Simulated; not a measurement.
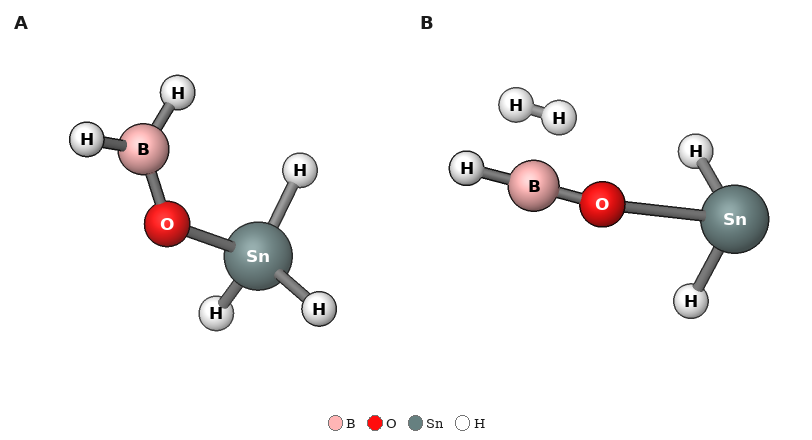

2 stationary structures of one formula. Geometries: PBE0-D4/def2-TZVP. Electronic energies: PBE0-D4/def2-TZVP, without zero-point energy. No frequency run is at hand to confirm each as a minimum. Each is one conformer, not always the lowest.

Question: Which is lowest in energy, and by how much?

Answer: A is lowest; B lies 29.6 kcal/mol above it (C1).

Give E(B) − E(A) in kcal/mol at these levels too: PBE-D4/def2-TZVPP; PBE0-D4/def2-TZVP; r2SCAN-D4/def2-TZVPP; RHF-CCSD(T) (frozen core)/def2-TZVPP; ωB97M-V/def2-TZVPP; B3LYP-D4/def2-TZVPP; PBE0-D4/def2-TZVPP.

| level | E(B) − E(A) (kcal/mol) |
| --- | --- |
| PBE-D4/def2-TZVPP | +24.3 |
| PBE0-D4/def2-TZVP | +29.6 |
| r2SCAN-D4/def2-TZVPP | +28.6 |
| RHF-CCSD(T) (frozen core)/def2-TZVPP | +28.7 |
| ωB97M-V/def2-TZVPP | +27.0 |
| B3LYP-D4/def2-TZVPP | +22.6 |
| PBE0-D4/def2-TZVPP | +29.7 |

Run times: 14 timed runs behind this (inputs of 8 atoms) needed 3.3 to 84 s of wall time each (median 5.4 s), on 2 threads of Arm Neoverse V1. The hosts were shared, so the times are rough. The program was a development build.
